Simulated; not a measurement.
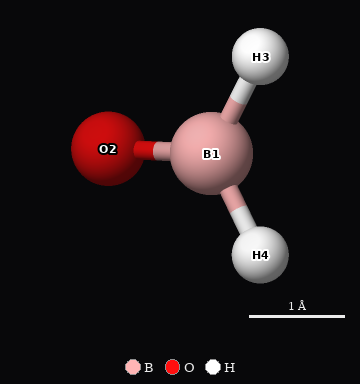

The structure (ball-and-stick view, seen at an oblique angle; atoms are numbered from 1 in the order of the input). Bond lengths as drawn: B–H 1.21 Å and B–O 1.29 Å.

**BH2O: frequency calculation**

The run: frequency calculation of BH2O, multiplicity 2, SMILES B[O]. Method and program: B3LYP/6-31G*, UKS.

The geometry was optimised with B3LYP/6-31G*. Figures and captions count atoms from 1; the log counts them from 0 in places.

**Input**
```yaml
crystal:
  periodic: [false, false, false]
  atoms:
    - symbol: B
      position_ang: [0.000102, -0.010653, -0.014322]
    - symbol: O
      position_ang: [1.031172, -0.342690, 0.680858]
    - symbol: H
      position_ang: [-1.054309, -0.584204, 0.147632]
    - symbol: H
      position_ang: [0.078535, 0.877247, -0.834368]
basis:
  gaussian:
    orbitals: "6-31G*"
magnetization:
  spin_polarized: true
  initial_magnetization: 1
hamiltonian:
  xc: {name: B3LYP}
phonons:
  temperatures: {t_min: 298.15, t_max: 298.15, t_step: 1}
```

Hardware: 1 thread of Intel Xeon @ 2.50GHz (Skylake/Cascade Lake), 16 GiB of memory available, shared host.

Launch command:
```bash
dft run job.yaml --threads 1 --pin off --max-ram 3480MiB --events-out events.jsonl --progress --plain --runs-dir runs
```

**The program's output**
```
Functional definition: B3LYP
  name "B3LYP"
  parameter a0 = 0.2
  parameter ax = 0.72
  parameter ac = 0.81
  exchange = (1 - a0 - ax)*slater_x + ax*b88_x + a0*exact_x
  correlation = (1 - ac)*vwn_rpa_c + ac*lyp_c
366 factors; integrals over basis functions are off by at most 5.3e-4 eV
mean field evaluation 1: about -2751.6122 eV, gradient 2.9e1 eV
mean field evaluation 2: about -2736.8611 eV, gradient 6.5e1 eV
mean field evaluation 4: about -2755.0884 eV, gradient 2.6e0 eV
mean field evaluation 8: about -2755.1222 eV, gradient 1.7e-2 eV
mean field evaluation 16: about -2755.1222 eV, gradient 6.9e-6 eV
mean field -2755.12219703 eV, -101.2488732518 hartree, gradient 6.9e-6 eV, S^2 0.757262; 0 other end points of the search recorded, 0 dependent functions left out
the calculation of the forces begins
reference -2755.12233575 eV, -101.2488783499 hartree; 8, 7 occupied and 26, 27 virtual orbitals, 366 factors
these checks for a lower state are left out or cut short: stability, starts, cluster_reference, orbital_swaps, neighbouring_geometries, increment
366 factors; integrals over basis functions are off by at most 5.2e-4 eV
mean field -2755.12208150 eV, -101.2488690063 hartree, gradient 1.5e-6 eV, S^2 0.757238; 0 other end points of the search recorded, 0 dependent functions left out
the calculation of the forces begins
reference -2755.12222020 eV, -101.2488741035 hartree; 8, 7 occupied and 26, 27 virtual orbitals, 366 factors
these checks for a lower state are left out or cut short: stability, starts, cluster_reference, orbital_swaps, neighbouring_geometries, increment
366 factors; integrals over basis functions are off by at most 5.3e-4 eV
mean field -2755.12207812 eV, -101.2488688821 hartree, gradient 1.5e-6 eV, S^2 0.757286; 0 other end points of the search recorded, 0 dependent functions left out
the calculation of the forces begins
reference -2755.12221687 eV, -101.2488739810 hartree; 8, 7 occupied and 26, 27 virtual orbitals, 366 factors
these checks for a lower state are left out or cut short: stability, starts, cluster_reference, orbital_swaps, neighbouring_geometries, increment
366 factors; integrals over basis functions are off by at most 5.3e-4 eV
mean field evaluation 32: about -2755.1220 eV, gradient 9.3e-2 eV
mean field -2755.12210708 eV, -101.2488699464 hartree, gradient 1.2e-6 eV, S^2 0.757287; 0 other end points of the search recorded, 0 dependent functions left out
the calculation of the forces begins
reference -2755.12224583 eV, -101.2488750454 hartree; 8, 7 occupied and 26, 27 virtual orbitals, 366 factors
these checks for a lower state are left out or cut short: stability, starts, cluster_reference, orbital_swaps, neighbouring_geometries, increment
366 factors; integrals over basis functions are off by at most 5.3e-4 eV
mean field -2755.12211020 eV, -101.2488700612 hartree, gradient 1.1e-6 eV, S^2 0.757236; 0 other end points of the search recorded, 0 dependent functions left out
the calculation of the forces begins
reference -2755.12224891 eV, -101.2488751584 hartree; 8, 7 occupied and 26, 27 virtual orbitals, 366 factors
these checks for a lower state are left out or cut short: stability, starts, cluster_reference, orbital_swaps, neighbouring_geometries, increment
366 factors; integrals over basis functions are off by at most 5.3e-4 eV
mean field -2755.12214283 eV, -101.2488712602 hartree, gradient 2.8e-6 eV, S^2 0.757268; 0 other end points of the search recorded, 0 dependent functions left out
the calculation of the forces begins
reference -2755.12228156 eV, -101.2488763583 hartree; 8, 7 occupied and 26, 27 virtual orbitals, 366 factors
these checks for a lower state are left out or cut short: stability, starts, cluster_reference, orbital_swaps, neighbouring_geometries, increment
366 factors; integrals over basis functions are off by at most 5.3e-4 eV
mean field -2755.12214434 eV, -101.2488713156 hartree, gradient 2.3e-6 eV, S^2 0.757255; 0 other end points of the search recorded, 0 dependent functions left out
the calculation of the forces begins
reference -2755.12228306 eV, -101.2488764137 hartree; 8, 7 occupied and 26, 27 virtual orbitals, 366 factors
these checks for a lower state are left out or cut short: stability, starts, cluster_reference, orbital_swaps, neighbouring_geometries, increment
366 factors; integrals over basis functions are off by at most 5.3e-4 eV
mean field -2755.12214047 eV, -101.2488711735 hartree, gradient 2.3e-6 eV, S^2 0.757255; 0 other end points of the search recorded, 0 dependent functions left out
the calculation of the forces begins
reference -2755.12227920 eV, -101.2488762715 hartree; 8, 7 occupied and 26, 27 virtual orbitals, 366 factors
these checks for a lower state are left out or cut short: stability, starts, cluster_reference, orbital_swaps, neighbouring_geometries, increment
366 factors; integrals over basis functions are off by at most 5.3e-4 eV
mean field evaluation 64: about -2755.1221 eV, gradient 8.4e-2 eV
mean field -2755.12213941 eV, -101.2488711345 hartree, gradient 2.6e-6 eV, S^2 0.757268; 0 other end points of the search recorded, 0 dependent functions left out
the calculation of the forces begins
reference -2755.12227814 eV, -101.2488762326 hartree; 8, 7 occupied and 26, 27 virtual orbitals, 366 factors
these checks for a lower state are left out or cut short: stability, starts, cluster_reference, orbital_swaps, neighbouring_geometries, increment
366 factors; integrals over basis functions are off by at most 5.3e-4 eV
mean field -2755.12217908 eV, -101.2488725922 hartree, gradient 1.1e-6 eV, S^2 0.757260; 0 other end points of the search recorded, 0 dependent functions left out
the calculation of the forces begins
reference -2755.12231776 eV, -101.2488776888 hartree; 8, 7 occupied and 26, 27 virtual orbitals, 366 factors
these checks for a lower state are left out or cut short: stability, starts, cluster_reference, orbital_swaps, neighbouring_geometries, increment
366 factors; integrals over basis functions are off by at most 5.3e-4 eV
mean field -2755.12217910 eV, -101.2488725929 hartree, gradient 1.1e-6 eV, S^2 0.757263; 0 other end points of the search recorded, 0 dependent functions left out
the calculation of the forces begins
reference -2755.12231786 eV, -101.2488776926 hartree; 8, 7 occupied and 26, 27 virtual orbitals, 366 factors
these checks for a lower state are left out or cut short: stability, starts, cluster_reference, orbital_swaps, neighbouring_geometries, increment
366 factors; integrals over basis functions are off by at most 5.3e-4 eV
mean field -2755.12216794 eV, -101.2488721828 hartree, gradient 1.1e-6 eV, S^2 0.757247; 0 other end points of the search recorded, 0 dependent functions left out
the calculation of the forces begins
reference -2755.12230663 eV, -101.2488772795 hartree; 8, 7 occupied and 26, 27 virtual orbitals, 366 factors
these checks for a lower state are left out or cut short: stability, starts, cluster_reference, orbital_swaps, neighbouring_geometries, increment
366 factors; integrals over basis functions are off by at most 5.3e-4 eV
mean field -2755.12216611 eV, -101.2488721157 hartree, gradient 1.8e-6 eV, S^2 0.757276; 0 other end points of the search recorded, 0 dependent functions left out
the calculation of the forces begins
reference -2755.12230488 eV, -101.2488772152 hartree; 8, 7 occupied and 26, 27 virtual orbitals, 366 factors
these checks for a lower state are left out or cut short: stability, starts, cluster_reference, orbital_swaps, neighbouring_geometries, increment
366 factors; integrals over basis functions are off by at most 5.3e-4 eV
mean field evaluation 96: about -2755.1221 eV, gradient 4.2e-2 eV
mean field -2755.12212872 eV, -101.2488707417 hartree, gradient 1.9e-6 eV, S^2 0.757282; 0 other end points of the search recorded, 0 dependent functions left out
the calculation of the forces begins
reference -2755.12226751 eV, -101.2488758421 hartree; 8, 7 occupied and 26, 27 virtual orbitals, 366 factors
these checks for a lower state are left out or cut short: stability, starts, cluster_reference, orbital_swaps, neighbouring_geometries, increment
366 factors; integrals over basis functions are off by at most 5.2e-4 eV
mean field -2755.12213085 eV, -101.2488708200 hartree, gradient 2.2e-6 eV, S^2 0.757242; 0 other end points of the search recorded, 0 dependent functions left out
the calculation of the forces begins
reference -2755.12226951 eV, -101.2488759157 hartree; 8, 7 occupied and 26, 27 virtual orbitals, 366 factors
these checks for a lower state are left out or cut short: stability, starts, cluster_reference, orbital_swaps, neighbouring_geometries, increment
366 factors; integrals over basis functions are off by at most 5.3e-4 eV
mean field -2755.12219186 eV, -101.2488730621 hartree, gradient 2.4e-6 eV, S^2 0.757257; 0 other end points of the search recorded, 0 dependent functions left out
the calculation of the forces begins
reference -2755.12233060 eV, -101.2488781607 hartree; 8, 7 occupied and 26, 27 virtual orbitals, 366 factors
these checks for a lower state are left out or cut short: stability, starts, cluster_reference, orbital_swaps, neighbouring_geometries, increment
366 factors; integrals over basis functions are off by at most 5.3e-4 eV
mean field -2755.12219149 eV, -101.2488730483 hartree, gradient 2.5e-6 eV, S^2 0.757266; 0 other end points of the search recorded, 0 dependent functions left out
the calculation of the forces begins
reference -2755.12233020 eV, -101.2488781459 hartree; 8, 7 occupied and 26, 27 virtual orbitals, 366 factors
Total energy: -2755.12233575 eV, -101.2488783499 hartree
Atom 0 at     0.000102    -0.010653    -0.014322 Å, force    -0.000889     0.000443    -0.000749 eV/Å
Atom 1 at     1.031172    -0.342690     0.680858 Å, force     0.000256    -0.000158     0.000245 eV/Å
Atom 2 at    -1.054309    -0.584204     0.147632 Å, force     0.000523     0.000090     0.000106 eV/Å
Atom 3 at     0.078535     0.877247    -0.834368 Å, force     0.000110    -0.000375     0.000398 eV/Å
Dipole moment:    -0.220300     0.070941    -0.148531 e Å
Vibrations: 582.81 918.44 1015.04 1417.29 2480.90 2521.45 cm⁻¹, zero-point energy 0.553958 eV
```

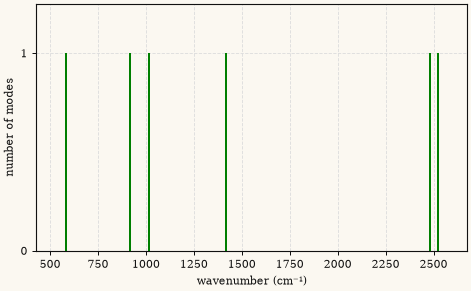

Harmonic vibrational wavenumbers from the force constants; neighbouring modes closer than 9 cm⁻¹ are counted in one stick. 6 modes from 583 to 2521 cm⁻¹, none imaginary.

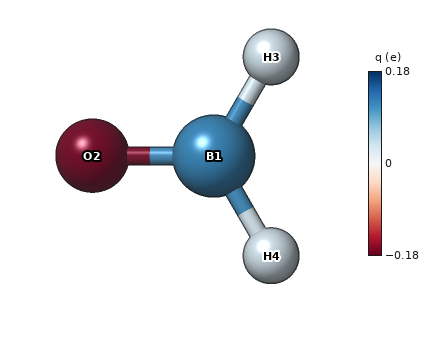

Mulliken charges, as the colour of each atom (ball-and-stick view, seen on its broad side; atoms are numbered from 1 in the order of the input; Mulliken charges depend strongly on the basis). By element: B +0.11, O −0.17 and H +0.03 e.

**Key numbers**

| quantity | value |
| --- | --- |
| outcome | converged |
| total energy | −101.248878 hartree |
| basis functions | 34 |
| largest force | 0.001 eV/Å |
| ⟨S²⟩ | 0.757 |
| zero-point energy | 0.020358 hartree |
| dipole moment | 1.32 D |
| wavenumbers, lowest and highest | 583 and 2521 cm⁻¹ |
| wall time | 11 s |
| peak memory | 0.1 GiB |
